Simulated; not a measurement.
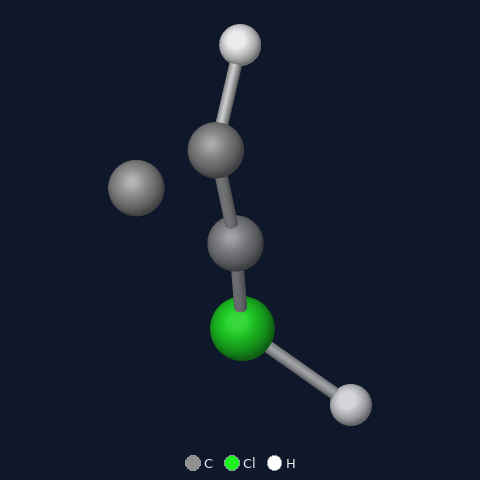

The picture shows the input geometry.

Input file:

```yaml
crystal:
  periodic: [false, false, false]
  atoms:
    - {symbol: C, position_ang: [-1.636224, -0.276992, 1.661617]}
    - {symbol: C, position_ang: [0.206609, 0.228550, -0.290719]}
    - {symbol: C, position_ang: [-0.056462, -0.423088, 0.837342]}
    - {symbol: Cl, position_ang: [0.517567, 0.953872, -1.295365]}
    - {symbol: H, position_ang: [0.319942, 0.495059, -2.527978]}
    - {symbol: H, position_ang: [0.613273, -1.059319, 1.395038]}
basis:
  gaussian: {orbitals: def2-SVPD}
total_charge: -1
hamiltonian: {xc: pbe, dispersion: d4}
relax: {f_tol: 0.03, max_steps: 250}
```

Command:

```sh
dft run in.yaml --threads 2 --pin off --events-out ev --progress --plain --max-ram 4352MiB
```

What the program printed (its end):

```
911 factors; their error is unknown
mean field -15646.64111435 eV, -575.0034552780 hartree, gradient 2.7e-5 eV, S^2 0.000000; 1 other end points of the search recorded, 0 dependent functions left out
the calculation of the forces begins
reference -15646.64116146 eV, -575.0034570093 hartree; 19, 19 occupied and 84, 84 virtual orbitals, 911 factors
Total energy: -15646.74903888 eV, -575.0074214314 hartree
Atom 0 at    -1.195633     0.092084     1.645572 Å, force     0.000157     0.000001    -0.000459 eV/Å
Atom 1 at    -0.391903     0.068493     0.399658 Å, force    -0.004963     0.007219    -0.009145 eV/Å
Atom 2 at    -0.032932    -0.664686     1.510479 Å, force     0.003686    -0.005887     0.008831 eV/Å
Atom 3 at     0.281160     0.741219    -2.244664 Å, force    -0.001464    -0.000862     0.004565 eV/Å
Atom 4 at     0.624811     1.049150    -3.512867 Å, force     0.001723     0.000570    -0.004206 eV/Å
Atom 5 at     0.679202    -1.368179     1.981757 Å, force     0.000860    -0.001041     0.000415 eV/Å
Dipole moment:     0.729391    -0.126672    -0.888776 e Å
```

Run time: a run of the calculation behind this (6 atoms in its input) took 31 s of wall time on 2 threads of Arm Neoverse V1. The host was shared, and the program was a development build.
